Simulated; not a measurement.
**CH5AlF2O: geometry relaxation (part 2 of 2)**

CH5AlF2O; RKS PBE0-D4/def2-TZVP. The geometry is a transition state displaced along its imaginary mode. The reaction was set up to form Al1–O6 and H2–H5 and to break Al1–H2 and H5–O6 (atoms counted from 1 in the order of the input); sticks are drawn by distance alone.

Geometry of the input (Å):
```
Al -1.3363  0.2708  -0.2125
H  -1.3192  -1.3166  0.7209
F  -1.4111  -0.0777  -1.8102
F  -2.5185  1.2372  0.4286
H  -0.7190  -1.0293  0.8132
O  0.2289  0.2506  0.5243
C  1.5068  0.1748  -0.0129
H  1.8089  1.1788  -0.3091
H  2.2074  -0.1981  0.7433
H  1.5521  -0.4906  -0.8856
```

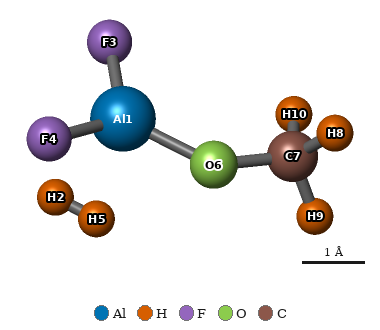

The geometry at step 15 of the log (ball-and-stick view, seen at a tilt; atoms are numbered from 1 in the order of the input).

Trajectory as extended XYZ, continued
```
10
Properties=species:S:1:pos:R:3:forces:R:3 step=6 energy=-15193.14604
Al   -1.1439    0.3834   -0.1947   -0.1458  -0.1341  -0.1382
H    -1.9831   -1.4549    0.6772    0.2256  -0.0275   0.1010
F    -1.4069   -0.2777   -1.6825    0.0465   0.0872   0.1373
F    -2.4132    1.1213    0.5361    0.0509   0.0093   0.0042
H    -1.2720   -1.4879    0.9537   -0.2148   0.0352  -0.1013
O     0.3949    0.5094    0.4400    0.0528   0.0443  -0.0532
C     1.6855    0.3344   -0.0823   -0.0258  -0.0075   0.0476
H     2.0930    1.2915   -0.4239    0.0057  -0.0105   0.0049
H     2.3430   -0.0530    0.7010    0.0012  -0.0053  -0.0048
H     1.7026   -0.3664   -0.9246    0.0037   0.0090   0.0025
10
Properties=species:S:1:pos:R:3:forces:R:3 step=7 energy=-15193.14856
Al   -1.1524    0.3780   -0.1964   -0.0443  -0.0472  -0.0705
H    -1.9633   -1.4644    0.6898    0.1015   0.0068   0.0335
F    -1.4079   -0.2656   -1.6894    0.0208   0.0286   0.0591
F    -2.4168    1.1269    0.5299    0.0264  -0.0005   0.0214
H    -1.2472   -1.4635    0.9439   -0.0905  -0.0049  -0.0303
O     0.3880    0.5032    0.4402   -0.0059   0.0342  -0.0554
C     1.6791    0.3292   -0.0798   -0.0233  -0.0180   0.0436
H     2.0878    1.2866   -0.4183    0.0074  -0.0050   0.0025
H     2.3351   -0.0607    0.7036    0.0030  -0.0042  -0.0040
H     1.6977   -0.3698   -0.9237    0.0049   0.0101   0.0000
10
Properties=species:S:1:pos:R:3:forces:R:3 step=8 energy=-15193.14965
Al   -1.1574    0.3797   -0.2011    0.0003  -0.0064  -0.0134
H    -1.9490   -1.4669    0.6958    0.0091   0.0024   0.0024
F    -1.4123   -0.2596   -1.6932    0.0050  -0.0086  -0.0013
F    -2.4193    1.1284    0.5283    0.0073  -0.0020   0.0295
H    -1.2341   -1.4633    0.9449   -0.0062   0.0024  -0.0042
O     0.3833    0.5107    0.4336   -0.0091   0.0258  -0.0494
C     1.6758    0.3275   -0.0787   -0.0174  -0.0155   0.0379
H     2.0932    1.2822   -0.4141    0.0075  -0.0037   0.0024
H     2.3250   -0.0678    0.7077    0.0008  -0.0031  -0.0024
H     1.6948   -0.3707   -0.9232    0.0028   0.0088  -0.0016
10
Properties=species:S:1:pos:R:3:forces:R:3 step=9 energy=-15193.14950 accepted=F
Al   -1.1789    0.3824   -0.2248    0.1294   0.0250   0.0661
H    -1.9356   -1.4719    0.7118    0.0303  -0.0008   0.0082
F    -1.4297   -0.2976   -1.7002   -0.0885   0.0348   0.0414
F    -2.4083    1.1271    0.5660   -0.0099  -0.0587  -0.1031
H    -1.2153   -1.4613    0.9453   -0.0240   0.0054  -0.0106
O     0.3703    0.5641    0.3706   -0.0230   0.0226  -0.0080
C     1.6750    0.3339   -0.0803   -0.0293  -0.0441   0.0014
H     2.1495    1.2747   -0.3753    0.0009   0.0203   0.0226
H     2.2667   -0.1075    0.7275    0.0117   0.0069  -0.0192
H     1.7061   -0.3438   -0.9408    0.0022  -0.0114   0.0012
10
Properties=species:S:1:pos:R:3:forces:R:3 step=10 energy=-15193.15193
Al   -1.1676    0.3835   -0.2119   -0.0024   0.0120   0.0136
H    -1.9284   -1.4676    0.7008   -0.0040  -0.0055   0.0003
F    -1.4320   -0.2668   -1.6965   -0.0110  -0.0158  -0.0205
F    -2.4223    1.1228    0.5391   -0.0068  -0.0043   0.0080
H    -1.2116   -1.4580    0.9430    0.0019   0.0049  -0.0017
O     0.3751    0.5404    0.4054    0.0312  -0.0005  -0.0052
C     1.6727    0.3262   -0.0761    0.0193   0.0259  -0.0080
H     2.1192    1.2725   -0.3985    0.0072  -0.0067   0.0114
H     2.2990   -0.0874    0.7203   -0.0282  -0.0012   0.0020
H     1.6959   -0.3656   -0.9256   -0.0072  -0.0088   0.0001
10
Properties=species:S:1:pos:R:3:forces:R:3 step=11 energy=-15193.15343
Al   -1.1735    0.3903   -0.2215   -0.0127  -0.0075   0.0024
H    -1.9103   -1.4772    0.7077    0.0031   0.0019  -0.0028
F    -1.4481   -0.2839   -1.6944   -0.0041   0.0000   0.0004
F    -2.4301    1.1164    0.5397    0.0034   0.0010  -0.0035
H    -1.1955   -1.4474    0.9534    0.0014  -0.0010   0.0027
O     0.3721    0.5748    0.3783    0.0076   0.0088   0.0027
C     1.6725    0.3287   -0.0779   -0.0001  -0.0034  -0.0254
H     2.1563    1.2670   -0.3679   -0.0013  -0.0083   0.0035
H     2.2646   -0.1218    0.7239   -0.0031  -0.0071   0.0064
H     1.6919   -0.3469   -0.9413    0.0057   0.0157   0.0137
10
Properties=species:S:1:pos:R:3:forces:R:3 step=12 energy=-15193.15343 accepted=F
Al   -1.1860    0.3951   -0.2332   -0.0008  -0.0106  -0.0582
H    -1.8744   -1.4884    0.7161    0.0435   0.0002   0.0159
F    -1.4740   -0.3128   -1.6904    0.0065   0.0265   0.0699
F    -2.4382    1.1261    0.5312    0.0114  -0.0213  -0.0118
H    -1.1636   -1.4391    0.9741   -0.0480   0.0135  -0.0188
O     0.3637    0.6188    0.3406    0.0497  -0.0072  -0.0021
C     1.6684    0.3308   -0.0796    0.0266   0.0109   0.0061
H     2.2040    1.2594   -0.3152   -0.0607  -0.0891   0.0292
H     2.2119   -0.1787    0.7259   -0.0416   0.0427  -0.0753
H     1.6882   -0.3110   -0.9696    0.0134   0.0344   0.0452
10
Properties=species:S:1:pos:R:3:forces:R:3 step=13 energy=-15193.15392
Al   -1.1781    0.3934   -0.2282    0.0062  -0.0245   0.0191
H    -1.8934   -1.4787    0.7097   -0.0037  -0.0028  -0.0023
F    -1.4596   -0.3007   -1.6901   -0.0004   0.0030  -0.0143
F    -2.4353    1.1148    0.5354   -0.0032   0.0149  -0.0013
H    -1.1827   -1.4360    0.9644    0.0058   0.0001   0.0055
O     0.3689    0.5926    0.3633    0.0026   0.0065  -0.0121
C     1.6707    0.3291   -0.0792    0.0100   0.0070   0.0119
H     2.1773    1.2639   -0.3404   -0.0054  -0.0136   0.0068
H     2.2412   -0.1515    0.7220   -0.0088   0.0053  -0.0149
H     1.6910   -0.3269   -0.9569   -0.0030   0.0040   0.0017
10
Properties=species:S:1:pos:R:3:forces:R:3 step=14 energy=-15193.15250 accepted=F
Al   -1.1872    0.3824   -0.2348    0.0660   0.0943  -0.0256
H    -1.8661   -1.4983    0.7265    0.0126   0.0104  -0.0042
F    -1.4733   -0.3173   -1.6930    0.0006  -0.0464   0.0057
F    -2.4403    1.1270    0.5127   -0.0152  -0.0232   0.0282
H    -1.1650   -1.4203    1.0010   -0.0115   0.0061  -0.0059
O     0.3629    0.6236    0.3355    0.0048  -0.0344  -0.0107
C     1.6673    0.3322   -0.0835    0.0694   0.0069   0.0832
H     2.2163    1.2627   -0.2835   -0.0807  -0.1227   0.0267
H     2.1983   -0.2104    0.7117   -0.0618   0.0793  -0.1284
H     1.6871   -0.2813   -0.9926    0.0158   0.0297   0.0312
10
Properties=species:S:1:pos:R:3:forces:R:3 step=15 energy=-15193.15432
Al   -1.1812    0.3908   -0.2318    0.0153  -0.0064  -0.0016
H    -1.8797   -1.4853    0.7138    0.0138  -0.0001   0.0041
F    -1.4645   -0.3142   -1.6887    0.0048  -0.0002   0.0030
F    -2.4384    1.1211    0.5235   -0.0012   0.0042   0.0053
H    -1.1750   -1.4257    0.9831   -0.0147   0.0028  -0.0039
O     0.3664    0.6030    0.3543   -0.0041   0.0024  -0.0119
C     1.6688    0.3302   -0.0809    0.0116  -0.0007   0.0164
H     2.1930    1.2641   -0.3109   -0.0176  -0.0291   0.0078
H     2.2229   -0.1812    0.7137   -0.0128   0.0140  -0.0314
H     1.6876   -0.3026   -0.9760    0.0049   0.0130   0.0122
10
Properties=species:S:1:pos:R:3:forces:R:3 step=16 energy=-15193.15445
Al   -1.1823    0.3887   -0.2347    0.0122  -0.0050  -0.0088
H    -1.8729   -1.4893    0.7155    0.0306   0.0040   0.0098
F    -1.4663   -0.3256   -1.6874    0.0080   0.0025   0.0123
F    -2.4400    1.1223    0.5167    0.0012   0.0027   0.0045
H    -1.1742   -1.4148    0.9980   -0.0303  -0.0014  -0.0103
O     0.3653    0.6083    0.3486   -0.0022   0.0015  -0.0108
C     1.6683    0.3311   -0.0824    0.0203  -0.0020   0.0145
H     2.2031    1.2650   -0.2895   -0.0283  -0.0457   0.0104
H     2.2121   -0.2022    0.7057   -0.0207   0.0239  -0.0451
H     1.6869   -0.2834   -0.9905    0.0092   0.0195   0.0235
10
Properties=species:S:1:pos:R:3:forces:R:3 step=17 energy=-15193.15461
Al   -1.1827    0.3866   -0.2354    0.0073  -0.0016  -0.0130
H    -1.8687   -1.4907    0.7141    0.0245   0.0013   0.0103
F    -1.4660   -0.3333   -1.6855    0.0068   0.0026   0.0145
F    -2.4397    1.1262    0.5115    0.0024  -0.0019   0.0039
H    -1.1757   -1.4094    1.0082   -0.0269   0.0014  -0.0111
O     0.3646    0.6078    0.3477    0.0030   0.0006  -0.0076
C     1.6675    0.3314   -0.0832    0.0201   0.0003   0.0085
H     2.2055    1.2660   -0.2773   -0.0236  -0.0380   0.0094
H     2.2082   -0.2132    0.6989   -0.0187   0.0201  -0.0365
H     1.6871   -0.2714   -0.9990    0.0051   0.0152   0.0215
10
Properties=species:S:1:pos:R:3:forces:R:3 step=18 energy=-15193.15482
Al   -1.1813    0.3822   -0.2377   -0.0143  -0.0109  -0.0061
H    -1.8664   -1.4950    0.7114    0.0339   0.0068   0.0138
F    -1.4634   -0.3535   -1.6800    0.0041   0.0079   0.0079
F    -2.4382    1.1271    0.5043    0.0041   0.0022  -0.0039
H    -1.1871   -1.3912    1.0300   -0.0310  -0.0095  -0.0111
O     0.3649    0.6078    0.3447    0.0072   0.0024  -0.0015
C     1.6680    0.3333   -0.0859    0.0272   0.0015  -0.0061
H     2.2128    1.2691   -0.2497   -0.0128  -0.0247   0.0073
H     2.2009   -0.2375    0.6820   -0.0151   0.0141  -0.0211
H     1.6898   -0.2423   -1.0190   -0.0033   0.0102   0.0209
10
Properties=species:S:1:pos:R:3:forces:R:3 step=19 energy=-15193.15487
Al   -1.1816    0.3787   -0.2379   -0.0136   0.0094  -0.0143
H    -1.8618   -1.4983    0.7114    0.0276   0.0047   0.0133
F    -1.4615   -0.3589   -1.6796    0.0004  -0.0008   0.0106
F    -2.4374    1.1323    0.4973    0.0035  -0.0084  -0.0007
H    -1.1900   -1.3870    1.0431   -0.0277  -0.0043  -0.0145
O     0.3643    0.6073    0.3438    0.0045   0.0011   0.0056
C     1.6672    0.3340   -0.0872    0.0215  -0.0047  -0.0125
H     2.2151    1.2699   -0.2369   -0.0057  -0.0129   0.0039
H     2.1964   -0.2488    0.6737   -0.0067   0.0065  -0.0089
H     1.6895   -0.2291   -1.0277   -0.0038   0.0094   0.0175
10
Properties=species:S:1:pos:R:3:forces:R:3 step=20 energy=-15193.15492
Al   -1.1822    0.3809   -0.2394   -0.0094  -0.0036  -0.0016
H    -1.8569   -1.4971    0.7097    0.0132  -0.0019   0.0099
F    -1.4626   -0.3627   -1.6779    0.0006   0.0044   0.0051
F    -2.4388    1.1325    0.4965    0.0053  -0.0045  -0.0040
H    -1.1875   -1.3855    1.0448   -0.0163   0.0008  -0.0100
O     0.3636    0.6092    0.3429   -0.0002   0.0086   0.0024
C     1.6664    0.3338   -0.0872    0.0129  -0.0065  -0.0107
H     2.2172    1.2684   -0.2326   -0.0031  -0.0069   0.0015
H     2.1927   -0.2531    0.6723   -0.0024   0.0025  -0.0037
H     1.6881   -0.2262   -1.0293   -0.0005   0.0071   0.0111
10
Properties=species:S:1:pos:R:3:forces:R:3 step=21 energy=-15193.15497
Al   -1.1826    0.3827   -0.2402    0.0018   0.0006   0.0009
H    -1.8524   -1.5020    0.7097   -0.0008  -0.0004  -0.0009
F    -1.4619   -0.3634   -1.6773   -0.0002  -0.0006   0.0003
F    -2.4405    1.1302    0.4967   -0.0014  -0.0002  -0.0004
H    -1.1862   -1.3834    1.0476    0.0014   0.0012   0.0003
O     0.3634    0.6197    0.3391    0.0028  -0.0059  -0.0010
C     1.6656    0.3340   -0.0876   -0.0003   0.0060  -0.0012
H     2.2234    1.2646   -0.2296    0.0028  -0.0015  -0.0007
H     2.1853   -0.2581    0.6721   -0.0029  -0.0004   0.0011
H     1.6859   -0.2242   -1.0305   -0.0032   0.0011   0.0015
10
Properties=species:S:1:pos:R:3:forces:R:3 step=22 energy=-15193.15499
Al   -1.1826    0.3832   -0.2401   -0.0019  -0.0018  -0.0020
H    -1.8491   -1.5038    0.7081    0.0014   0.0007   0.0001
F    -1.4617   -0.3646   -1.6765    0.0011   0.0002   0.0012
F    -2.4416    1.1305    0.4952    0.0012   0.0004   0.0008
H    -1.1860   -1.3805    1.0504   -0.0011   0.0000  -0.0004
O     0.3633    0.6207    0.3391   -0.0002   0.0013   0.0000
C     1.6652    0.3340   -0.0878   -0.0003  -0.0016   0.0002
H     2.2250    1.2637   -0.2274   -0.0001   0.0008   0.0004
H     2.1832   -0.2610    0.6709    0.0000  -0.0002  -0.0008
H     1.6844   -0.2220   -1.0319   -0.0002   0.0003   0.0004
10
Properties=species:S:1:pos:R:3:forces:R:3 step=23 energy=-15193.15499
Al   -1.1828    0.3831   -0.2407   -0.0011  -0.0015  -0.0009
H    -1.8453   -1.5056    0.7071    0.0043   0.0012   0.0018
F    -1.4612   -0.3683   -1.6753    0.0005  -0.0004  -0.0004
F    -2.4423    1.1309    0.4931    0.0005   0.0008   0.0011
H    -1.1864   -1.3768    1.0556   -0.0040  -0.0006  -0.0021
O     0.3630    0.6235    0.3377    0.0001   0.0008   0.0005
C     1.6646    0.3342   -0.0883   -0.0008  -0.0007   0.0005
H     2.2281    1.2626   -0.2212    0.0001   0.0002   0.0001
H     2.1790   -0.2674    0.6676    0.0000   0.0001  -0.0007
H     1.6834   -0.2161   -1.0357    0.0004   0.0001   0.0001
10
Properties=species:S:1:pos:R:3:forces:R:3 step=24 energy=-15193.15500
Al   -1.1830    0.3827   -0.2412    0.0000  -0.0005   0.0000
H    -1.8425   -1.5067    0.7065    0.0013   0.0003   0.0006
F    -1.4609   -0.3715   -1.6743   -0.0001  -0.0006  -0.0011
F    -2.4426    1.1315    0.4916   -0.0001   0.0005   0.0008
H    -1.1867   -1.3739    1.0594   -0.0013   0.0000  -0.0007
O     0.3627    0.6252    0.3368    0.0006   0.0001   0.0004
C     1.6641    0.3344   -0.0887   -0.0005   0.0002   0.0004
H     2.2302    1.2620   -0.2161   -0.0001  -0.0008  -0.0001
H     2.1759   -0.2723    0.6650   -0.0002   0.0004  -0.0005
H     1.6829   -0.2114   -1.0388    0.0005   0.0004   0.0002
```

Key numbers

```csv
quantity,value
outcome,converged
total energy,−15193.1550 eV
mean-field energy,−15193.0230 eV
dispersion energy,−0.1321 eV
SCF solution under orbital rotations,stable
largest force (length of the vector) at the end,0.002 eV/Å
dipole moment,2.33 D
hardware,"4 threads of Arm Neoverse N1, 23 GiB of memory available, shared host"
wall time,1.7 min (CPU time 6.2 min)
peak memory,0.49 GiB
```
